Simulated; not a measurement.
# Rb₁₆Li: nudged elastic band (part 1 of 3)

The run: nudged elastic band of Rb₁₆Li (defect cell, 17 atoms in the cell). Method and program: DFT PBEsol, scalar-relativistic, plane waves, PAW, no spin polarisation.

It belongs to a series of runs on one base structure; here: band between the two ends.

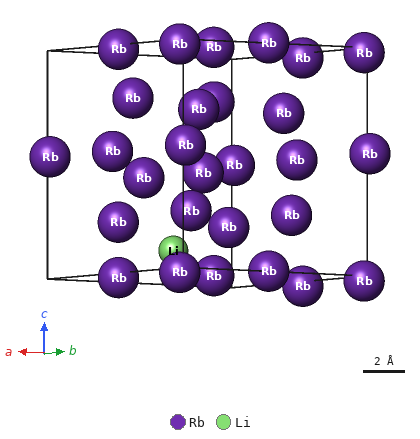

Fig. 1: The starting structure (spheres-only view of the cell of the calculation, seen at an oblique angle). An atom can appear more than once, as a periodic image.

### The input
```yaml
crystal:
  lattice:
    - [11.18, 0.0, 0.0]
    - [0.0, 11.18, 0.0]
    - [0.0, 0.0, 11.18]
  atoms:
    - { symbol: Rb, position: [9.818e-05, -0.02426024, -0.02053729] }
    - { symbol: Rb, position: [0.50009217, -0.04777854, 0.00472732] }
    - { symbol: Rb, position: [0.00010234, 0.52382577, -0.02035048] }
    - { symbol: Rb, position: [0.00037775, 0.01911299, 0.53481302] }
    - { symbol: Rb, position: [0.2009183, 0.24975979, 0.243515] }
    - { symbol: Rb, position: [0.50011603, 0.54644737, 0.00581438] }
    - { symbol: Rb, position: [0.50020881, 0.03065906, 0.46116891] }
    - { symbol: Rb, position: [0.7999327, 0.24977671, 0.24404314] }
    - { symbol: Rb, position: [0.0003769, 0.48027524, 0.53454642] }
    - { symbol: Rb, position: [0.22767668, 0.75000191, 0.2699486] }
    - { symbol: Rb, position: [0.28022341, 0.24978093, 0.79038015] }
    - { symbol: Rb, position: [0.50020443, 0.46858084, 0.46102914] }
    - { symbol: Rb, position: [0.77262184, 0.75001429, 0.2699553] }
    - { symbol: Rb, position: [0.72026105, 0.24976919, 0.79045576] }
    - { symbol: Rb, position: [0.26986589, 0.74930861, 0.71505666] }
    - { symbol: Rb, position: [0.73056695, 0.74931841, 0.71500966] }
    - { symbol: Li, position: [0.50064076, 0.24888116, 0.13117822] }
basis:
  ecutwfc: 420.0
kpoints:
  mp_grid: { grid: [2, 2, 2] }
hamiltonian:
  xc: pbesol
scf:
  occupations: { method: fermi_dirac, width: 0.15 }
  lower_state_search: "off"
neb:
  images: 5
  f_tol: 0.05
  initial_path: idpp
  max_iterations: 59
  spring: { min: 2.0, max: 10.0 }
  final_atoms:
    - { symbol: Rb, position: [-0.04042209, 0.03138723, 5.252e-05] }
    - { symbol: Rb, position: [0.50493989, -0.04940077, 8.314e-05] }
    - { symbol: Rb, position: [-0.04059099, 0.46819417, 4.784e-05] }
    - { symbol: Rb, position: [0.03552135, 0.02023225, 0.50035759] }
    - { symbol: Rb, position: [0.28944071, 0.24988125, 0.21829272] }
    - { symbol: Rb, position: [0.5060884, 0.54812512, 9.594e-05] }
    - { symbol: Rb, position: [0.47854469, -0.02427702, 0.49987142] }
    - { symbol: Rb, position: [0.74403919, 0.2499395, 0.29952696] }
    - { symbol: Rb, position: [0.03523938, 0.47945765, 0.50036026] }
    - { symbol: Rb, position: [0.21378889, 0.74939759, 0.22938033] }
    - { symbol: Rb, position: [0.28957201, 0.24988077, 0.7819415] }
    - { symbol: Rb, position: [0.47876483, 0.52415699, 0.49988104] }
    - { symbol: Rb, position: [0.77043548, 0.75021272, 0.27441664] }
    - { symbol: Rb, position: [0.74339308, 0.2499208, 0.70114658] }
    - { symbol: Rb, position: [0.21398852, 0.74940073, 0.77081175] }
    - { symbol: Rb, position: [0.77027189, 0.75020823, 0.72568405] }
    - { symbol: Li, position: [0.62567679, 0.2487963, 0.00063375] }
  order_check: true
```

Hardware: 4 threads of Intel Xeon (Granite Rapids), 16 GiB of memory available, shared host.

Launched with:
```bash
dft run input.yaml --threads 4 --pin off --max-ram 10240MiB --backend cpu --events-out ev --progress --plain --runs-dir out
```

### What the program printed
```
Warning: neb: disabling space-group detection — the band's intermediate images generally break the endpoint symmetry, so no spatial operation reduces the k-mesh or symmetrises the density, except that a semilocal band can use its path's symmetry ahead of convergence; time reversal is kept, so that k and −k are solved as one point where they differ and the mesh holds both, and exact exchange and, on two spinor components, a DFT+U term hold to it where the run has them: on two components no moment then forms, and a state that bears one, which a typed moment (crystal.atoms[].spin; refused beside efield: under a hybrid functional) reaches, can lie lower, under hf by electronvolts; crystal.symmetry.detect: false (a key that needs symmetry detection or time reversal refuses this as the deck is read) with time_reversal: false beside it drops time reversal too
band count auto-derived: 109 (N_el = 147.0; filled up to band 74; 91 by the electrons, moments and atoms)
Engine: dft, x86_64-unknown-linux-gnu
Pseudopotentials: kind: paw
Pseudopotential: Rb, paw, valence charge 9, recommended cutoff 420 eV (normal), Rb.paw
Pseudopotential: Li, paw, valence charge 3, recommended cutoff 420 eV (normal), Li.paw
Functional definition: PBEsol
  exchange = pbesol_x
  correlation = pbesol_c
parallel-image band execution: 4 concurrent image workers
NEB image 0
Crystal: 17 atoms, lattice volume = 1397.415 Å³
Basis set: ecut = 420 eV, 27369 PW (Γ), exchange–correlation on 150×150×150 points (8 copies of the dense FFT grid, shifted against one another)
Bands: 109, of which v1, the nominal top of the filled ones, is band 74 counted from 1 (73 counted from 0)
Symmetry: 1 space group operations
k-points: 8
Non-local potential: Rb, projectors of the file, l = 0: 3, l = 1: 2, l = 2: 2
Non-local potential: Li, projectors of the file, l = 0: 3, l = 1: 2, l = 2: 1
PAW form: soft (Blöchl's): semilocal exchange-correlation on the pseudo side does not see the compensation charge
PAW frozen core: Rb, regenerated for the run's functional, and the local potential with it (the file was generated under x = pbe(κ = 0.804, μ = 0.2195149727645171), c = pbe(β = 0.06672455060314922))
PAW one-centre angular grid: Rb, 110 points (default); XC on 64 Gauss nodes
PAW one-centre angular grid: Li, 110 points (default); XC on 64 Gauss nodes
Initial density: superposition of atomic densities (neutral atoms: chi_scale 0, normalization atom), corrected by the library's trained network
Initial wavefunctions: pseudopotential atomic-orbital guess
Functional: x = pbesol(κ = 0.804, μ = 0.12345679012345678), c = pbesol(β = 0.046)
SCF iter   1: F=—  HF=-51674.772511 eV  |F-HF|=—  |Δ(HF+E_count)|=         —  Δρ=8.42e-4  dr2=3.68e-2  ethr=1.77e-3  ⟨swp⟩=14.9  Hψ=5485  notcnv=0
preconditioner: auto → Kerker (q_TF=auto, 1.875 Å⁻¹)  [metal: Δε(μ)=0.001 eV  Ē_g=2.358 eV  σ=0.150 eV  W_gap=0.00  n_scr=170 (ndim 8)  ℏωp=4.1 eV  f_vac=0.000  D(μ)=15.37/eV (n_scr^D=80)]
SCF iter   2: F=—  HF=-51674.779228 eV  |F-HF|=—  |Δ(HF+E_count)|=   6.72e-3  Δρ=4.29e-4  dr2=8.50e-3  ethr=2.50e-5  ⟨swp⟩=2.0  Hψ=1585  notcnv=0
SCF iter   3: F=—  HF=-51674.778541 eV  |F-HF|=—  |Δ(HF+E_count)|=   6.86e-4  Δρ=1.68e-4  dr2=2.37e-3  ethr=5.78e-6  ⟨swp⟩=2.0  Hψ=1354  notcnv=0
SCF iter   4: F=—  HF=-51674.778262 eV  |F-HF|=—  |Δ(HF+E_count)|=   2.79e-4  Δρ=5.24e-5  dr2=1.77e-4  ethr=1.61e-6  ⟨swp⟩=2.0  Hψ=911  notcnv=0
SCF iter   5: F=—  HF=-51674.778249 eV  |F-HF|=—  |Δ(HF+E_count)|=   1.25e-5  Δρ=1.66e-5  dr2=2.53e-5  ethr=1.21e-7  ⟨swp⟩=2.0  Hψ=1013  notcnv=0
SCF iter   6: F=—  HF=-51674.776981 eV  |F-HF|=—  |Δ(HF+E_count)|=   1.27e-3  Δρ=5.46e-6  dr2=2.84e-6  ethr=1.72e-8  ⟨swp⟩=2.0  Hψ=945  notcnv=0
SCF iter   7: F=—  HF=-51674.776981 eV  |F-HF|=—  |Δ(HF+E_count)|=   2.47e-7  Δρ=1.61e-6  dr2=2.09e-7  ethr=1.93e-9  ⟨swp⟩=2.0  Hψ=1028  notcnv=0
SCF iter   8: F=-51674.776981 eV  HF=-51674.776981 eV  |F-HF|=2.59e-8  |Δ(HF+E_count)|=   1.13e-8  Δρ=5.91e-7  dr2=3.74e-8  ethr=6.80e-11  ⟨swp⟩=4.2  Hψ=2584  notcnv=0
SCF 1 converged in 8 iterations: F = -51674.776981 eV  dr2 = 3.74e-8
  greatest PAW one-centre occupation: 0.999 electrons in one spin orbital (limit 2), on the Li atom at site 16 (counted from 0), in its partial waves of l = 0
NSCF: frozen V_eff on 8 k-points
NEB image 6
SCF iter   1: F=—  HF=-51674.775613 eV  |F-HF|=—  |Δ(HF+E_count)|=         —  Δρ=8.30e-4  dr2=3.16e-2  ethr=1.77e-3  ⟨swp⟩=16.0  Hψ=5654  notcnv=0
preconditioner: auto → Kerker (q_TF=auto, 1.875 Å⁻¹)  [metal: Δε(μ)=0.028 eV  Ē_g=2.355 eV  σ=0.150 eV  W_gap=0.05  n_scr=170 (ndim 8)  ℏωp=4.1 eV  f_vac=0.000  D(μ)=15.35/eV (n_scr^D=80)]
SCF iter   2: F=—  HF=-51674.779659 eV  |F-HF|=—  |Δ(HF+E_count)|=   4.05e-3  Δρ=4.38e-4  dr2=9.76e-3  ethr=2.15e-5  ⟨swp⟩=2.1  Hψ=1606  notcnv=0
SCF iter   3: F=—  HF=-51674.778722 eV  |F-HF|=—  |Δ(HF+E_count)|=   9.37e-4  Δρ=1.52e-4  dr2=2.08e-3  ethr=6.64e-6  ⟨swp⟩=2.0  Hψ=1354  notcnv=0
SCF iter   4: F=—  HF=-51674.778455 eV  |F-HF|=—  |Δ(HF+E_count)|=   2.67e-4  Δρ=4.46e-5  dr2=1.22e-4  ethr=1.41e-6  ⟨swp⟩=2.0  Hψ=923  notcnv=0
SCF iter   5: F=—  HF=-51674.778461 eV  |F-HF|=—  |Δ(HF+E_count)|=   5.70e-6  Δρ=1.65e-5  dr2=2.73e-5  ethr=8.32e-8  ⟨swp⟩=2.0  Hψ=977  notcnv=0
SCF iter   6: F=—  HF=-51674.777181 eV  |F-HF|=—  |Δ(HF+E_count)|=   1.28e-3  Δρ=5.08e-6  dr2=2.54e-6  ethr=1.86e-8  ⟨swp⟩=2.0  Hψ=915  notcnv=0
SCF iter   7: F=—  HF=-51674.777181 eV  |F-HF|=—  |Δ(HF+E_count)|=   2.07e-7  Δρ=1.24e-6  dr2=1.81e-7  ethr=1.73e-9  ⟨swp⟩=2.0  Hψ=1014  notcnv=0
SCF iter   8: F=-51674.777181 eV  HF=-51674.777181 eV  |F-HF|=2.59e-8  |Δ(HF+E_count)|=   8.76e-9  Δρ=5.35e-7  dr2=3.44e-8  ethr=6.80e-11  ⟨swp⟩=4.0  Hψ=2583  notcnv=0
SCF 2 converged in 8 iterations: F = -51674.777181 eV  dr2 = 3.44e-8
NSCF: frozen V_eff on 8 k-points
NEB end point (image 0): max|allowed force component| = 8.960e-3 eV/Å (the criterion of neb.relax_end_points is 1.000e-2)
NEB end point (image 6): max|allowed force component| = 4.494e-3 eV/Å (the criterion of neb.relax_end_points is 1.000e-2)
NEB image 1
SCF iter   1: F=—  HF=-51674.758048 eV  |F-HF|=—  |Δ(HF+E_count)|=         —  Δρ=8.20e-4  dr2=2.80e-2  ethr=1.77e-3  ⟨swp⟩=16.4  Hψ=5691  notcnv=0
preconditioner: auto → Kerker (q_TF=auto, 1.875 Å⁻¹)  [metal: Δε(μ)=0.020 eV  Ē_g=2.366 eV  σ=0.150 eV  W_gap=0.03  n_scr=170 (ndim 8)  ℏωp=4.1 eV  f_vac=0.000  D(μ)=15.44/eV (n_scr^D=80)]
SCF iter   2: F=—  HF=-51674.763102 eV  |F-HF|=—  |Δ(HF+E_count)|=   5.05e-3  Δρ=4.09e-4  dr2=6.68e-3  ethr=1.91e-5  ⟨swp⟩=2.0  Hψ=1510  notcnv=0
SCF iter   3: F=—  HF=-51674.762619 eV  |F-HF|=—  |Δ(HF+E_count)|=   4.83e-4  Δρ=1.43e-4  dr2=1.69e-3  ethr=4.54e-6  ⟨swp⟩=2.0  Hψ=1421  notcnv=0
SCF iter   4: F=—  HF=-51674.762440 eV  |F-HF|=—  |Δ(HF+E_count)|=   1.79e-4  Δρ=4.60e-5  dr2=1.52e-4  ethr=1.15e-6  ⟨swp⟩=2.0  Hψ=938  notcnv=0
SCF iter   5: F=—  HF=-51674.762440 eV  |F-HF|=—  |Δ(HF+E_count)|=   7.42e-7  Δρ=1.63e-5  dr2=2.73e-5  ethr=1.04e-7  ⟨swp⟩=1.9  Hψ=987  notcnv=0
SCF iter   6: F=—  HF=-51674.761139 eV  |F-HF|=—  |Δ(HF+E_count)|=   1.30e-3  Δρ=5.39e-6  dr2=3.10e-6  ethr=1.86e-8  ⟨swp⟩=2.0  Hψ=916  notcnv=0
[...]
NEB image 2
preconditioner: auto → Kerker (q_TF=auto, 1.875 Å⁻¹)  [metal: Δε(μ)=0.011 eV  Ē_g=2.365 eV  σ=0.150 eV  W_gap=0.02  n_scr=170 (ndim 8)  ℏωp=4.1 eV  f_vac=0.000  D(μ)=15.49/eV (n_scr^D=80)]
NEB image 3
preconditioner: auto → Kerker (q_TF=auto, 1.875 Å⁻¹)  [metal: Δε(μ)=0.019 eV  Ē_g=2.368 eV  σ=0.150 eV  W_gap=0.03  n_scr=170 (ndim 8)  ℏωp=4.1 eV  f_vac=0.000  D(μ)=15.52/eV (n_scr^D=80)]
NEB image 4
preconditioner: auto → Kerker (q_TF=auto, 1.875 Å⁻¹)  [metal: Δε(μ)=0.012 eV  Ē_g=2.365 eV  σ=0.150 eV  W_gap=0.02  n_scr=170 (ndim 8)  ℏωp=4.1 eV  f_vac=0.000  D(μ)=15.48/eV (n_scr^D=80)]
NEB image 5
preconditioner: auto → Kerker (q_TF=auto, 1.875 Å⁻¹)  [metal: Δε(μ)=0.022 eV  Ē_g=2.366 eV  σ=0.150 eV  W_gap=0.04  n_scr=170 (ndim 8)  ℏωp=4.1 eV  f_vac=0.000  D(μ)=15.43/eV (n_scr^D=80)]
NEB iter   1: max|band force component| = 1.060e0 eV/Å  barrier→ = 0.0529 eV  barrier← = 0.0531 eV  Δτ_max = 0.0625 Å  (56 SCF iters)
NEB image 1
Initial density: handed on by an earlier stage of this run
Initial wavefunctions: those handed on with the density
preconditioner: auto → Kerker (q_TF=auto, 1.875 Å⁻¹)  [metal: Δε(μ)=0.022 eV  Ē_g=2.368 eV  σ=0.150 eV  W_gap=0.04  n_scr=170 (ndim 8)  ℏωp=4.1 eV  f_vac=0.000  D(μ)=15.43/eV (n_scr^D=80)]
NEB image 2
preconditioner: auto → Kerker (q_TF=auto, 1.875 Å⁻¹)  [metal: Δε(μ)=0.017 eV  Ē_g=2.366 eV  σ=0.150 eV  W_gap=0.03  n_scr=170 (ndim 8)  ℏωp=4.1 eV  f_vac=0.000  D(μ)=15.48/eV (n_scr^D=80)]
NEB image 3
preconditioner: auto → Kerker (q_TF=auto, 1.875 Å⁻¹)  [metal: Δε(μ)=0.013 eV  Ē_g=2.370 eV  σ=0.150 eV  W_gap=0.02  n_scr=170 (ndim 8)  ℏωp=4.1 eV  f_vac=0.000  D(μ)=15.49/eV (n_scr^D=80)]
NEB image 4
preconditioner: auto → Kerker (q_TF=auto, 1.875 Å⁻¹)  [metal: Δε(μ)=0.018 eV  Ē_g=2.366 eV  σ=0.150 eV  W_gap=0.03  n_scr=170 (ndim 8)  ℏωp=4.1 eV  f_vac=0.000  D(μ)=15.47/eV (n_scr^D=80)]
NEB image 5
preconditioner: auto → Kerker (q_TF=auto, 1.875 Å⁻¹)  [metal: Δε(μ)=0.024 eV  Ē_g=2.368 eV  σ=0.150 eV  W_gap=0.04  n_scr=170 (ndim 8)  ℏωp=4.1 eV  f_vac=0.000  D(μ)=15.42/eV (n_scr^D=80)]
NEB iter   2: max|band force component| = 4.825e-1 eV/Å  barrier→ = 0.0451 eV  barrier← = 0.0453 eV  CI = image 3  Δτ_max = 0.1097 Å  (29 SCF iters)
NEB image 1
preconditioner: auto → Kerker (q_TF=auto, 1.875 Å⁻¹)  [metal: Δε(μ)=0.017 eV  Ē_g=2.367 eV  σ=0.150 eV  W_gap=0.03  n_scr=170 (ndim 8)  ℏωp=4.1 eV  f_vac=0.000  D(μ)=15.43/eV (n_scr^D=80)]
NEB image 2
preconditioner: auto → Kerker (q_TF=auto, 1.875 Å⁻¹)  [metal: Δε(μ)=0.014 eV  Ē_g=2.366 eV  σ=0.150 eV  W_gap=0.02  n_scr=170 (ndim 8)  ℏωp=4.1 eV  f_vac=0.000  D(μ)=15.47/eV (n_scr^D=80)]
NEB image 3
preconditioner: auto → Kerker (q_TF=auto, 1.875 Å⁻¹)  [metal: Δε(μ)=0.001 eV  Ē_g=2.365 eV  σ=0.150 eV  W_gap=0.00  n_scr=170 (ndim 8)  ℏωp=4.1 eV  f_vac=0.000  D(μ)=15.48/eV (n_scr^D=80)]
NEB image 4
preconditioner: auto → Kerker (q_TF=auto, 1.875 Å⁻¹)  [metal: Δε(μ)=0.013 eV  Ē_g=2.366 eV  σ=0.150 eV  W_gap=0.02  n_scr=170 (ndim 8)  ℏωp=4.1 eV  f_vac=0.000  D(μ)=15.47/eV (n_scr^D=80)]
NEB image 5
NEB image 1
NSCF: frozen V_eff on 8 k-points
NEB image 2
NSCF: frozen V_eff on 8 k-points
NEB image 4
NSCF: frozen V_eff on 8 k-points
NEB image 5
NSCF: frozen V_eff on 8 k-points
NEB image 3
NSCF: frozen V_eff on 8 k-points
the band table was solved once a step of the walk had ended and its energy, with any forces and stress, was formed, with the checks that follow a solve (4450 applications of the Hamiltonian). They found nothing against the state; the energy, forces and stress were not computed again (output.eigenvalues in the input reference)
```

Time and hardware: the PBEsol path search behind this (17 atoms in its input) took 7.7 min (wall time) on 4 threads of Intel Xeon 6975P-C (Granite Rapids). The machine was shared, and the program was a development build.
